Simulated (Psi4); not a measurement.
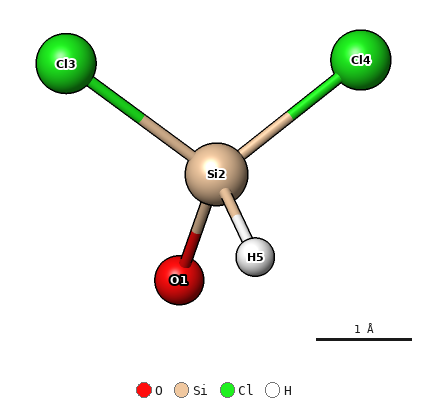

The input geometry (ball-and-stick view, seen at a tilt; atoms are numbered from 1 in the order of the input).

**Run report: SiHCl$_{2}$O, single-point calculation (part 1 of 2)**

The run: single-point calculation of SiHCl$_{2}$O, multiplicity 2. Method and program: r2SCAN/cc-pVTZ, UKS (Psi4 1.11).

The geometry comes from this level: PBE0-D4/def2-TZVP.

Input (job.py)
```python
import psi4

psi4.set_memory(1600000000)
psi4.set_num_threads(1)
psi4.core.set_output_file('psi4.out', False)

mol = psi4.geometry("""
0 2
O      0.092100    -0.719000     1.517100
Si     0.084300    -0.040000     0.014900
Cl    -0.523700     1.894600     0.060800
Cl    -1.112100    -1.056100    -1.269800
H      1.509200    -0.153100    -0.364300
symmetry c1
""")

options = {'basis': 'cc-pVTZ', 'reference': 'uks', 'scf_type': 'df', 'basis_guess': True}
psi4.set_options(options)

result = psi4.energy('r2scan')
print(f'r2scan energy: {result:.10f} Eh')
```

Run as:
```bash
python job.py
```

What the program printed
```
//>>>>>>>>>>>>>>>>>>>>>>>>>>>>>>>>>>>//
  //      Guess SCF, pcseg-0 Basis     //
  //<<<<<<<<<<<<<<<<<<<<<<<<<<<<<<<<<<<//

   => Loading Basis Set <=

    Name: PCSEG-0
    Role: ORBITAL
    Keyword: BASIS

         ---------------------------------------------------------
                           SCF Castup computation
         ---------------------------------------------------------
                                   SCF
                              UKS Reference
                        1 Threads,   1525 MiB Core
         ---------------------------------------------------------

  ==> Geometry <==

    Molecular point group: c1
    Full point group: C1

    Geometry (in Angstrom), charge = 0, multiplicity = 2:

       Center              X                  Y                   Z               Mass
    ------------   -----------------  -----------------  -----------------  -----------------
         O            0.543288992888    -0.862996195399     1.673401454991    15.994914619570
         SI           0.535488992888    -0.183996195399     0.171201454991    27.976926534650
         CL          -0.072511007112     1.750603804601     0.217101454991    34.968852682000
         CL          -0.660911007112    -1.200096195399    -1.113498545009    34.968852682000
         H            1.960388992888    -0.297096195399    -0.207998545009     1.007825032230

  Running in c1 symmetry.

  Rotational constants: A =      0.16214  B =      0.08459  C =      0.05953 [cm^-1]
  Rotational constants: A =   4860.72592  B =   2535.97927  C =   1784.73093 [MHz]
  Nuclear repulsion =  266.665462182626754

  Charge       = 0
  Multiplicity = 2
  Electrons    = 57
  Nalpha       = 29
  Nbeta        = 28

  ==> Algorithm <==

  SCF Algorithm Type is DF.
  DIIS enabled.
  MOM disabled.
  Fractional occupation disabled.
  Guess Type is SAD.
  Energy threshold   = 1.00e-06
  Density threshold  = 1.00e-06
  Integral threshold = 1.00e-12

  ==> Primary Basis <==

  Basis Set: PCSEG-0
    Blend: PCSEG-0
    Number of shells: 28
    Number of basis functions: 50
    Number of Cartesian functions: 50
    Spherical Harmonics?: true
    Max angular momentum: 1

  ==> DFT Potential <==

   => LibXC <=

    Version 7.1.2

   => Composite Functional: R2SCAN <=

    r2SCAN Meta-GGA XC Functional  (0.1021/acs.jpclett.0c02405)

    Deriv               =              1
    GGA                 =           TRUE
    Meta                =           TRUE

    Exchange Hybrid     =          FALSE
    MP2 Hybrid          =          FALSE

   => Exchange Functionals <=

    1.0000   XC_MGGA_X_R2SCAN

   => Correlation Functionals <=

    1.0000   XC_MGGA_C_R2SCAN

   => LibXC Density Thresholds  <==

    XC_MGGA_C_R2SCAN:  1.00E-15
    XC_MGGA_X_R2SCAN:  1.00E-11

   => Molecular Quadrature <=

    Radial Scheme          =       TREUTLER
    Pruning Scheme         =           NONE
    Nuclear Scheme         =       TREUTLER

    Blocking Scheme        =         OCTREE
    BS radius alpha        =              1
    Pruning alpha          =              1
    Radial Points          =             75
    Spherical Points       =            302
    Total Points           =         106180
    Total Blocks           =            876
    Max Points             =            256
    Max Functions          =             47
    Weights Tolerance      =       1.00E-15

   => Loading Basis Set <=

    Name: (PCSEG-0 AUX)
    Role: JKFIT
    Keyword: DF_BASIS_SCF

  ==> Integral Setup <==

  DFHelper Memory: AOs need 0.011 GiB; user supplied 0.849 GiB.
  SCF_SUBTYPE=INCORE selected. In-core MEM_DF algorithm will be used.
  Using in-core AOs.

  ==> MemDFJK: Density-Fitted J/K Matrices <==

    J tasked:                   Yes
    K tasked:                    No
    wK tasked:                   No
    Memory [MiB]:               868
    Algorithm:                 Core
    Schwarz Cutoff:           1E-12
    Mask sparsity (%):       6.3200
    Fitting Condition:        1E-10

   => Auxiliary Basis Set <=

  Basis Set: (PCSEG-0 AUX)
    Blend: DEF2-UNIVERSAL-JKFIT
    Number of shells: 145
    Number of basis functions: 479
    Number of Cartesian functions: 578
    Spherical Harmonics?: true
    Max angular momentum: 4

  Cached 100.0% of DFT collocation blocks in 0.269 [GiB].

  Minimum eigenvalue in the overlap matrix is 2.0938279801E-02.
  Reciprocal condition number of the overlap matrix is 5.9287376029E-03.
    Using symmetric orthogonalization.

  ==> Pre-Iterations <==

  SCF Guess: Superposition of Atomic Densities via on-the-fly atomic UHF (no occupation information).

   -------------------------
    Irrep   Nso     Nmo
   -------------------------
     A         50      50
   -------------------------
    Total      50      50
   -------------------------

  ==> Iterations <==

                           Total Energy        Delta E     RMS |[F,P]|

   @DF-UKS iter SAD: -1283.87615290031817   -1.28388e+03   0.00000e+00
   @DF-UKS iter   1: -1283.48724823755560    3.88905e-01   1.69348e-02 DIIS/ADIIS
   @DF-UKS iter   2: -1277.09363070745417    6.39362e+00   4.97961e-02 DIIS/ADIIS
   @DF-UKS iter   3: -1283.73578946051816   -6.64216e+00   1.28239e-02 DIIS/ADIIS
   @DF-UKS iter   4: -1283.89387057558474   -1.58081e-01   5.12192e-03 DIIS/ADIIS
   @DF-UKS iter   5: -1283.92561778959339   -3.17472e-02   1.30624e-03 DIIS/ADIIS
   @DF-UKS iter   6: -1283.92815833348186   -2.54054e-03   4.47477e-04 DIIS/ADIIS
   @DF-UKS iter   7: -1283.92845821271476   -2.99879e-04   5.88353e-05 DIIS
   @DF-UKS iter   8: -1283.92846565362538   -7.44091e-06   1.25079e-05 DIIS
   @DF-UKS iter   9: -1283.92846627826430   -6.24639e-07   4.21642e-06 DIIS
   @DF-UKS iter  10: -1283.92846632272381   -4.44595e-08   1.17933e-06 DIIS
   @DF-UKS iter  11: -1283.92846632753913   -4.81532e-09   3.47402e-07 DIIS
  Energy and wave function converged.

  ==> Post-Iterations <==

   Electrons on quadrature grid:
      Nalpha   =   28.9999959807 ; deviation = -4.019e-06
      Nbeta    =   27.9999925490 ; deviation = -7.451e-06
      Ntotal   =   56.9999885297 ; deviation = -1.147e-05

   @Spin Contamination Metric:   3.512146890E-03
   @S^2 Expected:                7.500000000E-01
   @S^2 Observed:                7.535121469E-01
   @S   Expected:                5.000000000E-01
   @S   Observed:                5.000000000E-01

    Orbital Energies [Eh]
    ---------------------

    Alpha Occupied:

       1A   -101.200257     2A   -101.200207     3A    -65.947919
       4A    -19.067938     5A     -9.292808     6A     -9.292796
       7A     -7.169954     8A     -7.169942     9A     -7.159992
      10A     -7.159967    11A     -7.159683    12A     -7.159661
      13A     -5.291135    14A     -3.716190    15A     -3.714849
      16A     -3.711971    17A     -1.019017    18A     -0.858369
      19A     -0.825535    20A     -0.543163    21A     -0.466135
      22A     -0.431398    23A     -0.420368    24A     -0.391300
      25A     -0.354257    26A     -0.352831    27A     -0.337734
      28A     -0.337384    29A     -0.324791

    Alpha Virtual:

      30A     -0.039737    31A      0.004446    32A      0.010628
      33A      0.055809    34A      0.177014    35A      0.494119
      36A      0.526000    37A      0.562391    38A      0.578040
      39A      0.617596    40A      0.715287    41A      0.926217
      42A      0.929205    43A      1.000451    44A      1.015282
      45A      1.052418    46A      1.099149    47A      1.218507
      48A      1.392192    49A      1.422877    50A      1.599327

    Beta Occupied:

       1A   -101.200148     2A   -101.200098     3A    -65.948410
       4A    -19.040887     5A     -9.292763     6A     -9.292750
       7A     -7.169644     8A     -7.169633     9A     -7.159978
      10A     -7.159953    11A     -7.159679    12A     -7.159658
      13A     -5.291493    14A     -3.716650    15A     -3.715482
      16A     -3.712655    17A     -0.950282    18A     -0.854068
      19A     -0.824906    20A     -0.534843    21A     -0.441126
      22A     -0.428416    23A     -0.402058    24A     -0.350040
      25A     -0.344631    26A     -0.334498    27A     -0.333530
      28A     -0.313061

    Beta Virtual:

      29A     -0.250913    30A     -0.034137    31A      0.011246
      32A      0.012296    33A      0.072399    34A      0.179873
      35A      0.504455    36A      0.526641    37A      0.562840
      38A      0.582460    39A      0.622279    40A      0.730306
      41A      0.929469    42A      0.932826    43A      1.014453
      44A      1.015472    45A      1.065236    46A      1.100756
      47A      1.241276    48A      1.441311    49A      1.533346
      50A      1.625888

    Final Occupation by Irrep:
              A
    DOCC [    28 ]
    SOCC [     1 ]
    NA   [    29 ]
    NB   [    28 ]

  @DF-UKS Final Energy: -1283.92846632753913

   => Energetics <=

    Nuclear Repulsion Energy =            266.6654621826267544
    One-Electron Energy =               -2302.9536790746096813
    Two-Electron Energy =                 838.4766963095099754
    DFT Exchange-Correlation Energy =     -86.1169457450663174
    Empirical Dispersion Energy =           0.0000000000000000
    VV10 Nonlocal Energy =                  0.0000000000000000
    Total Energy =                      -1283.9284663275391267

  UHF NO Occupations:
  HONO-2 :   27  A 1.9995111
  HONO-1 :   28  A 1.9993361
  HONO-0 :   29  A 1.0000000
  LUNO+0 :   30  A 0.0006639
  LUNO+1 :   31  A 0.0004889
  LUNO+2 :   32  A 0.0004771
  LUNO+3 :   33  A 0.0001050

Computation Completed

  //>>>>>>>>>>>>>>>>>>>>>>>>>>>>>>>>>>>//
  //               R2SCAN              //
  //<<<<<<<<<<<<<<<<<<<<<<<<<<<<<<<<<<<//

   => Loading Basis Set <=

    Name: CC-PVTZ
    Role: ORBITAL
    Keyword: BASIS

         ---------------------------------------------------------
                                   SCF
                              UKS Reference
                        1 Threads,   1525 MiB Core
         ---------------------------------------------------------

  ==> Geometry <==

    Molecular point group: c1
    Full point group: C1

    Geometry (in Angstrom), charge = 0, multiplicity = 2:

       Center              X                  Y                   Z               Mass
    ------------   -----------------  -----------------  -----------------  -----------------
         O            0.543288992888    -0.862996195399     1.673401454991    15.994914619570
         SI           0.535488992888    -0.183996195399     0.171201454991    27.976926534650
         CL          -0.072511007112     1.750603804601     0.217101454991    34.968852682000
         CL          -0.660911007112    -1.200096195399    -1.113498545009    34.968852682000
         H            1.960388992888    -0.297096195399    -0.207998545009     1.007825032230

  Running in c1 symmetry.

  Rotational constants: A =      0.16214  B =      0.08459  C =      0.05953 [cm^-1]
  Rotational constants: A =   4860.72592  B =   2535.97927  C =   1784.73093 [MHz]
  Nuclear repulsion =  266.665462182626754

  Charge       = 0
  Multiplicity = 2
  Electrons    = 57
  Nalpha       = 29
  Nbeta        = 28

  ==> Algorithm <==

  SCF Algorithm Type is DF.
  DIIS enabled.
  MOM disabled.
  Fractional occupation disabled.
  Guess Type is SAD.
  Energy threshold   = 1.00e-06
  Density threshold  = 1.00e-06
  Integral threshold = 1.00e-12

  ==> Primary Basis <==

  Basis Set: CC-PVTZ
    Blend: CC-PVTZ
    Number of shells: 52
    Number of basis functions: 146
    Number of Cartesian functions: 167
    Spherical Harmonics?: true
    Max angular momentum: 3

  ==> DFT Potential <==

   => LibXC <=

    Version 7.1.2

   => Composite Functional: R2SCAN <=
```

The Psi4 run behind this (5 atoms in its input) took 19 s (wall time) on one thread of Intel Xeon 6975P-C (Granite Rapids). The host was shared, so the time is rough.
